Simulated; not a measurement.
Geometry relaxation, with input and output: AlH₃Cl

- system: AlH₃Cl, multiplicity 2
- method: UKS PBE0-D4/def2-SVPD

The input holds or restrains some coordinates. It belongs to a series of runs on one base structure; here: pulled along the bonds that form and break, towards end A. Figures and captions count atoms from 1; the log counts them from 0 in places.

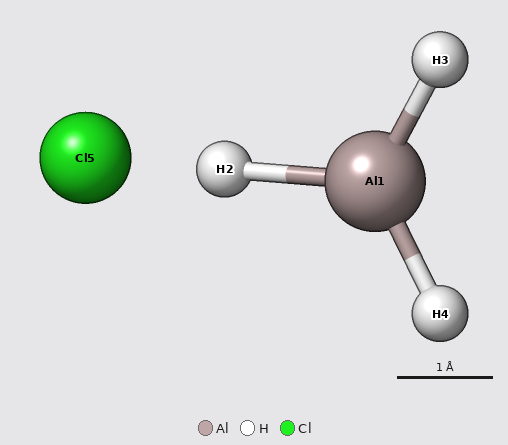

Figure 1. The structure as given in the input (ball-and-stick view, seen at a tilt; atoms are numbered from 1 in the order of the input). Sticks mark near contacts. Bond lengths as drawn: Al–H 1.56 to 1.81 Å.

The input:
```yaml
crystal:
  periodic: [false, false, false]
  atoms:
    - { symbol: Al, position_ang: [0.0, 0.0, 0.0] }
    - { symbol: H, position_ang: [0.0, 0.0, 1.81] }
    - { symbol: H, position_ang: [1.351, 0.0, -0.78] }
    - { symbol: H, position_ang: [-1.351, 0.0, -0.78] }
    - { symbol: Cl, position_ang: [0.0, 0.0, 3.48] }
magnetization:
  spin_polarized: true
  initial_magnetization: 1
basis:
  gaussian: { orbitals: def2-SVPD }
hamiltonian:
  xc: pbe0
  dispersion: d4
relax:
  f_tol: 0.15
  max_steps: 25
  restrain:
    - { distance: [1, 4], at: 2.57, k: 30.0 }
    - { distance: [0, 1], at: 1.56, k: 30.0 }
output:
  orbitals: {}
```

Machine: 2 threads of Intel Xeon (Granite Rapids), 32 GiB of memory available, shared host.

Launched with:
```bash
dft run input.yaml --threads 2 --pin off --max-ram 3072MiB --backend cpu --events-out ev --progress --plain --runs-dir out
```

The program's output:
```
The last accepted step is kept in [file] (removed where the run ends without a failure and the disk answers)
Engine: dft, x86_64-unknown-linux-gnu
Functional definition: PBE0
  parameter a = 0.25
  parameter kappa = 0.804
  parameter beta = 0.06672455060314922
  exchange = (1 - a)*pbe_x(kappa = kappa, mu = beta*pi^2/3) + a*exact_x
  correlation = pbe_c(beta = beta)
741 factors; integrals over basis functions are off by at most 5.1e-4 eV
mean field evaluation 1: about -19152.5075 eV, gradient 1.0e1 eV
mean field evaluation 2: about -19152.4427 eV, gradient 1.2e1 eV
mean field evaluation 4: about -19153.2817 eV, gradient 4.0e-1 eV
mean field evaluation 8: about -19153.2850 eV, gradient 9.1e-3 eV
mean field -19153.28501159 eV, -703.8702416131 hartree, gradient 5.8e-5 eV, S^2 0.755176; 0 other end points of the search recorded, 0 dependent functions left out
the calculation of the forces begins
reference -19153.28504865 eV, -703.8702429751 hartree; 17, 16 occupied and 58, 59 virtual orbitals, 741 factors
relax step   1: F+E_penalty+E_count = -19153.33177332 eV  Δ(F+E_penalty+E_count) = +0.000e0 eV  max|allowed force component| = 9.693e-1 eV/Å  E_restraint = 13.08750000 eV  max|allowed force component, restraints' pulls added| = 3.381e1 eV/Å  Δτ_max = 0.0000 Å  (27 SCF iters, accepted)
  distance H 1 - Cl 4 = 1.6700 Å
  distance Al 0 - H 1 = 1.8100 Å
these checks for a lower state are left out or cut short: starts, cluster_reference, orbital_swaps, neighbouring_geometries, increment
741 factors; integrals over basis functions are off by at most 6.5e-4 eV
mean field evaluation 16: about -19152.4006 eV, gradient 1.7e1 eV
mean field -19152.99764786 eV, -703.8596811906 hartree, gradient 1.6e-5 eV, S^2 0.754381; 0 other end points of the search recorded, 0 dependent functions left out
the calculation of the forces begins
reference -19152.99768541 eV, -703.8596825707 hartree; 17, 16 occupied and 58, 59 virtual orbitals, 741 factors
relax step   2: F+E_penalty+E_count = -19153.04097681 eV  Δ(F+E_penalty+E_count) = +2.908e-1 eV  max|allowed force component| = 1.063e0 eV/Å  E_restraint = 4.09334072 eV  max|allowed force component, restraints' pulls added| = 1.595e1 eV/Å  Δτ_max = 0.1950 Å  (35 SCF iters, accepted)
  distance H 1 - Cl 4 = 2.0497 Å
  distance Al 0 - H 1 = 1.6069 Å
these checks for a lower state are left out or cut short: starts, cluster_reference, orbital_swaps, neighbouring_geometries, increment
741 factors; integrals over basis functions are off by at most 7.8e-4 eV
mean field evaluation 32: about -19152.7301 eV, gradient 6.5e-5 eV
mean field -19152.73008893 eV, -703.8498485815 hartree, gradient 2.1e-6 eV, S^2 0.753555; 0 other end points of the search recorded, 0 dependent functions left out
the calculation of the forces begins
reference -19152.73012745 eV, -703.8498499972 hartree; 17, 16 occupied and 58, 59 virtual orbitals, 741 factors
relax step   3: F+E_penalty+E_count = -19152.77088362 eV  Δ(F+E_penalty+E_count) = +2.701e-1 eV  max|allowed force component| = 1.854e0 eV/Å  E_restraint = 0.56191129 eV  max|allowed force component, restraints' pulls added| = 5.172e0 eV/Å  Δτ_max = 0.1949 Å  (41 SCF iters, accepted)
  distance H 1 - Cl 4 = 2.3805 Å
  distance Al 0 - H 1 = 1.5208 Å
these checks for a lower state are left out or cut short: starts, cluster_reference, orbital_swaps, neighbouring_geometries, increment
741 factors; integrals over basis functions are off by at most 7.2e-4 eV
mean field -19152.70663069 eV, -703.8489865070 hartree, gradient 1.6e-5 eV, S^2 0.753364; 0 other end points of the search recorded, 0 dependent functions left out
the calculation of the forces begins
reference -19152.70667038 eV, -703.8489879655 hartree; 17, 16 occupied and 58, 59 virtual orbitals, 741 factors
relax step   4: F+E_penalty+E_count = -19152.74491159 eV  Δ(F+E_penalty+E_count) = +2.597e-2 eV  max|allowed force component| = 8.975e-1 eV/Å  E_restraint = 0.00566445 eV  max|allowed force component, restraints' pulls added| = 1.442e-1 eV/Å  Δτ_max = 0.1751 Å  (38 SCF iters, accepted)
  distance H 1 - Cl 4 = 2.5539 Å
  distance Al 0 - H 1 = 1.5708 Å
741 factors; integrals over basis functions are off by at most 7.2e-4 eV
mean field evaluation 64: about -19152.6326 eV, gradient 4.6e-1 eV
```

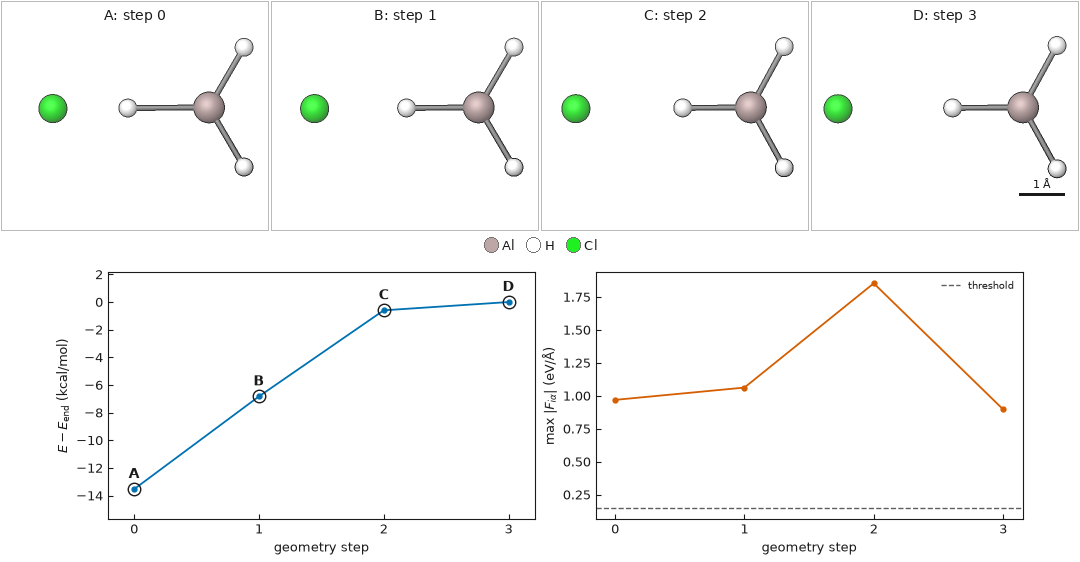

Figure 2. Frames of the restrained relaxation (ball-and-stick view, seen at a tilt) above the curves, on which the letters mark them (the first geometry is step 0 here and step 1 in the log).

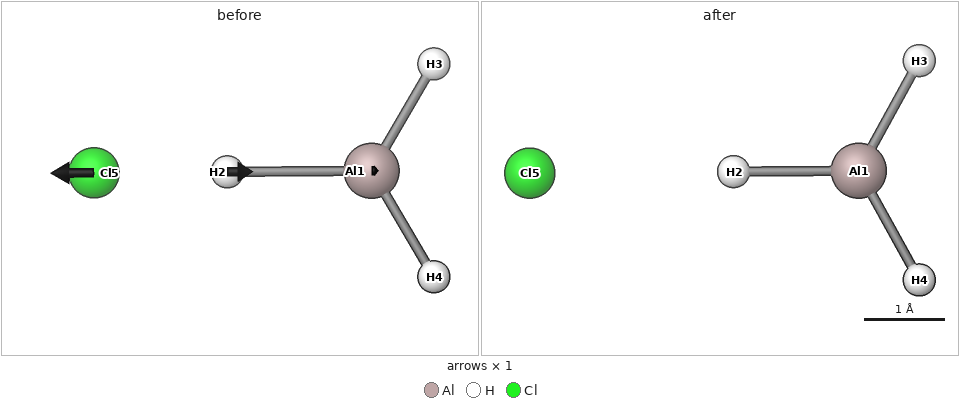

Figure 3. Before (left) and after (right) the restrained relaxation, at one scale (ball-and-stick view, seen at a tilt). The black arrows give the displacements, at true length. The largest move after the best rigid fit is that of Cl5, 0.55 Å. Largest moves by element: Cl 0.55 Å, H 0.33 Å, Al 0.09 Å. Distances before and after: Al1–H2 1.810 → 1.571 Å, Al1–H3 1.560 → 1.585 Å. Among the angles that change: H3–Al1–H4 120.0° → 122.9°. Over 3 geometry steps the energy rises by 13.5 kcal/mol. Largest force component: 0.97 eV/Å at the start, 0.9 eV/Å at the end. (Atoms are counted from 1 in the order of the input.)

```
mean field -19152.70663069 eV, -703.8489865070 hartree, gradient 1.6e-5 eV, S^2 0.753364; 3 other end points of the search recorded, 0 dependent functions left out
the calculation of the forces begins
reference -19152.70667038 eV, -703.8489879655 hartree; 17, 16 occupied and 58, 59 virtual orbitals, 741 factors
Total energy: -19152.74495128 eV, -703.8503947626 hartree
Atom 0 at    -0.000000    -0.000000    -0.090042 Å, force     0.000000    -0.000000    -0.468585 eV/Å
Atom 1 at    -0.000000    -0.000000     1.480770 Å, force    -0.000000     0.000000     0.897515 eV/Å
Atom 2 at     1.391955     0.000000    -0.847675 Å, force     0.008087     0.000000     0.000574 eV/Å
Atom 3 at    -1.391955     0.000000    -0.847675 Å, force    -0.008087     0.000000     0.000574 eV/Å
Atom 4 at     0.000000     0.000000     4.034623 Å, force    -0.000000    -0.000000    -0.430079 eV/Å
Dipole moment:     0.000000     0.000000    -0.413550 e Å
```

Trajectory as extended XYZ (Å, eV, eV/Å), 4 frames, from step=1 to step=4:
```
5
Properties=species:S:1:pos:R:3:forces:R:3 step=1 energy=-19153.33177
Al    0.0000    0.0000    0.0000    0.0000   0.0000   0.2974
H     0.0000    0.0000    1.8100    0.0000   0.0000   0.6913
H     1.3510    0.0000   -0.7800    0.4114   0.0000  -0.0097
H    -1.3510    0.0000   -0.7800   -0.4114   0.0000  -0.0097
Cl    0.0000    0.0000    3.4800    0.0000   0.0000  -0.9693
5
Properties=species:S:1:pos:R:3:forces:R:3 step=2 energy=-19153.04098
Al    0.0000    0.0000    0.0081    0.0000   0.0000  -0.4269
H     0.0000    0.0000    1.6150    0.0000   0.0000   1.0626
H     1.3561    0.0000   -0.7789    0.2822   0.0000   0.0340
H    -1.3561    0.0000   -0.7789   -0.2822   0.0000   0.0340
Cl    0.0000    0.0000    3.6647    0.0000   0.0000  -0.7038
5
Properties=species:S:1:pos:R:3:forces:R:3 step=3 energy=-19152.77088
Al    0.0000    0.0000   -0.0417    0.0000   0.0000  -0.9625
H     0.0000    0.0000    1.4791    0.0000   0.0000   1.8535
H     1.3685    0.0000   -0.7835    0.3756   0.0000  -0.1883
H    -1.3685    0.0000   -0.7835   -0.3756   0.0000  -0.1883
Cl    0.0000    0.0000    3.8596    0.0000   0.0000  -0.5145
5
Properties=species:S:1:pos:R:3:forces:R:3 step=4 energy=-19152.74491
Al    0.0000    0.0000   -0.0900    0.0000   0.0000  -0.4686
H     0.0000    0.0000    1.4808    0.0000   0.0000   0.8975
H     1.3920    0.0000   -0.8477    0.0081   0.0000   0.0006
H    -1.3920    0.0000   -0.8477   -0.0081   0.0000   0.0006
Cl    0.0000    0.0000    4.0346    0.0000   0.0000  -0.4301
```

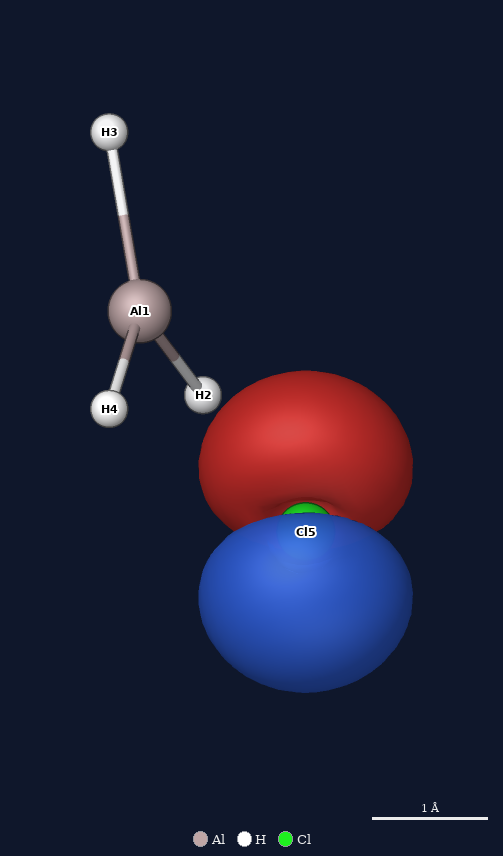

Figure 4. The HOMO (β) at ±0.2 Å⁻³ᐟ² (blue and red are the two phases), seen at an oblique angle. Its energy is −8.90 eV.

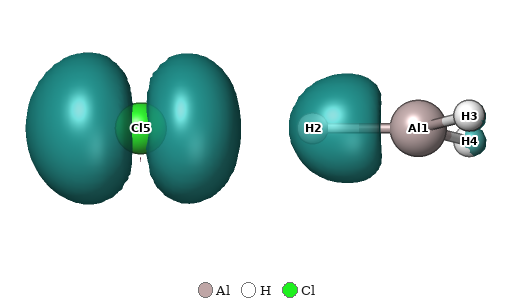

Figure 5. Isosurfaces of the spin density at +0.015 (teal) and −0.015 e/Å³ (pink), seen from the side. The unpaired spin (1 electron) lies mostly on Cl5 (about 0.9), in electrons by Hirshfeld's partition.

Results in brief:

- outcome: converged under the restraints of the input
- total energy: −19152.7450 eV
- mean-field energy: −19152.7067 eV
- ⟨S²⟩: 0.753
- largest force (length of the vector) at the end, held atoms and coordinates included: 0.898 eV/Å
- wall time: 5.2 s (CPU time 9.8 s)
- peak memory: 0.18 GiB
